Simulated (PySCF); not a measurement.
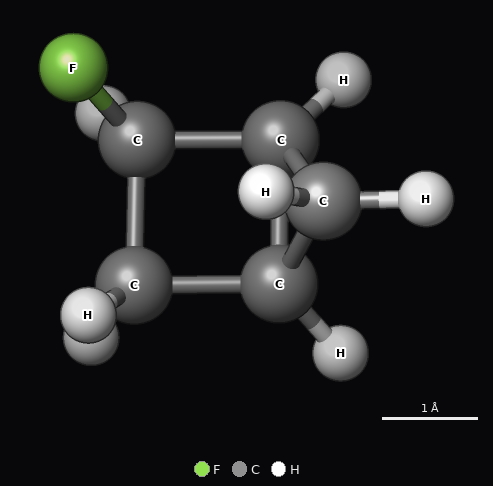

The structure (ball-and-stick view, seen at a tilt). Bond lengths as drawn: C–C 1.49 to 1.54 Å, C–F 1.37 Å and C–H 1.09 to 1.10 Å.

**Run report: C5H7F, excited-state calculation**

System: C5H7F.
Method: TDDFT PBE0/6-31G*, vertical, gas phase, core orbitals frozen in the response (PySCF 2.14.0).

The geometry comes from this level: PBE0-D3(BJ)/def2-SVP.

Output
```
coarse grid: 10856 points
cycle   1  E = -294.1727048250  dE =  9.440e-01  |g| = 5.265e-01  |ddm| = 3.283e+00
cycle   2  E = -294.1493489481  dE =  2.336e-02  |g| = 6.709e-01  |ddm| = 1.031e+00
cycle   3  E = -294.2276505692  dE = -7.830e-02  |g| = 5.333e-02  |ddm| = 5.778e-01
cycle   4  E = -294.2281043954  dE = -4.538e-04  |g| = 2.847e-02  |ddm| = 7.356e-02
cycle   5  E = -294.2282897995  dE = -1.854e-04  |g| = 3.393e-03  |ddm| = 3.009e-02
cycle   6  E = -294.2282921182  dE = -2.319e-06  |g| = 1.054e-03  |ddm| = 4.703e-03
final grid: 105248 points
cycle   7  E = -294.1903919531  dE = -2.760e-05  |g| = 8.908e-03  |ddm| = 2.391e-02
cycle   8  E = -294.1903778240  dE =  1.413e-05  |g| = 1.239e-02  |ddm| = 2.043e-02
cycle   9  E = -294.1904109068  dE = -3.308e-05  |g| = 8.563e-04  |ddm| = 1.151e-02
cycle  10  E = -294.1904110457  dE = -1.389e-07  |g| = 2.154e-04  |ddm| = 8.922e-04
cycle  11  E = -294.1904110540  dE = -8.365e-09  |g| = 3.542e-05  |ddm| = 2.178e-04
cycle  12  E = -294.1904110543  dE = -2.580e-10  |g| = 1.419e-05  |ddm| = 5.476e-05
```

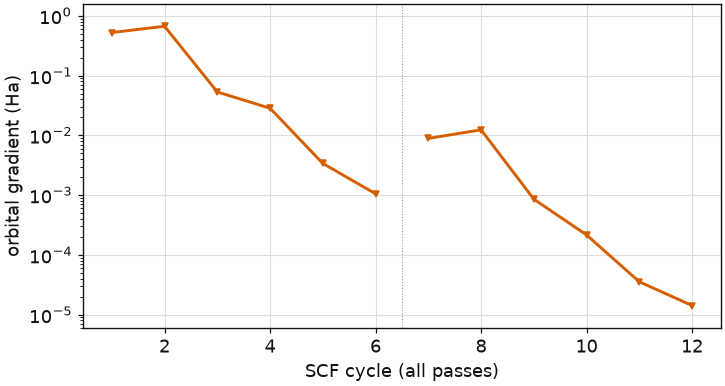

Convergence of the self-consistent field: orbital gradient against the SCF cycle. The dotted line marks the change from a coarse to the final integration grid. The first 6 cycles use a coarse grid, the final grid takes over at cycle 7, and the field converges after 12 cycles in all.

```
converged SCF energy = -294.1904110543

Static polarisability (au): isotropic 47.071, principal 44.312 45.854 51.048

Singlet excitations
state   eV       nm        f      main configurations
  1   8.6420    143.5   0.00116   H->L 0.98
  2   9.3215    133.0   0.01477   H-1->L 0.96
  3   9.3880    132.1   0.03492   H->L+1 0.87
  4   9.7212    127.5   0.00414   H-1->L+1 0.52, H-2->L 0.19, H->L+2 0.12
  5   9.7364    127.3   0.01439   H-2->L 0.67, H->L+2 0.15, H-1->L+1 0.10
  6   9.9273    124.9   0.06180   H->L+2 0.61, H-1->L+1 0.25
  7  10.2301    121.2   0.02127   H->L+3 0.48, H-2->L+1 0.23
  8  10.2431    121.0   0.01649   H-3->L 0.53, H->L+3 0.23
  9  10.3023    120.3   0.07788   H-2->L+1 0.44, H-3->L 0.23, H->L+3 0.12
 10  10.4083    119.1   0.03632   H-1->L+2 0.55, H->L+4 0.22

Triplet excitations (Tamm-Dancoff, eV): 7.8843 8.3814 8.7322 9.0158
```

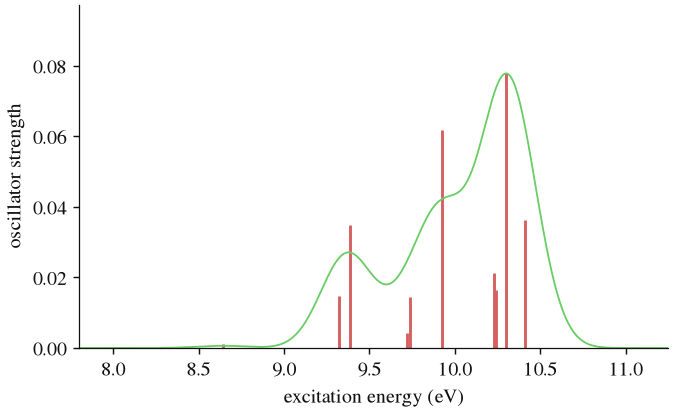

Computed excitations as sticks (degenerate states added up, dark ones marked on the axis), with a Gaussian envelope of 0.35 eV full width at half maximum, scaled to the tallest. Of the 10 states the lowest lies at 8.64 eV (f = 0.001); the strongest line is at 10.30 eV, or 120 nm (f = 0.078).

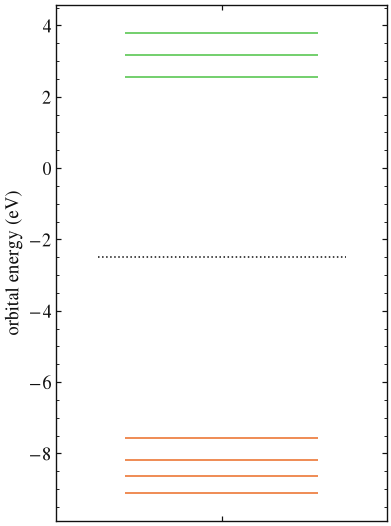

Orbital energies near the frontier; the dotted line parts filled from empty levels, and levels within 0.02 eV of each other stand side by side. Highest filled −7.56 eV, lowest empty 2.56 eV, 10.12 eV apart.

This output came from the following input.

Input file
```
{"job": {"kind": "uv", "xc": "PBE0", "basis": "6-31G*"}, "charge": 0, "multiplicity": 1}
F      0.816410     1.730834    -0.992708
C      0.690646     0.749871    -0.042961
C      0.733267    -0.705235    -0.558245
C     -0.632674    -0.925852     0.082855
C     -1.616791     0.011829    -0.529176
C     -0.693558     0.535292     0.524538
H      1.439664     0.939927     0.742636
H      1.553133    -1.292284    -0.121995
H      0.762349    -0.805573    -1.654979
H     -0.934535    -1.808467     0.650560
H     -1.497327     0.332915    -1.570105
H     -2.654572    -0.107973    -0.208427
H     -1.063019     0.962570     1.459891
```

The first line tells a small driver script what to run in PySCF; the rest is the geometry in Å.

Run as:
```bash
OMP_NUM_THREADS=1 python <driver script> task.json out
```

Summary

- outcome: converged
- total energy: −294.190411 hartree
- HOMO: −7.56 eV
- LUMO: 2.56 eV
- dipole moment: 1.82 D
- mean polarisability: 47.07 a.u.
- lowest singlet excitation: 8.64 eV
- hardware: 1 CPU thread, shared host
- wall time: 18 s
- peak memory: 0.58 GiB

Hardware: one thread of Arm Neoverse N1. The machine was shared with other jobs.
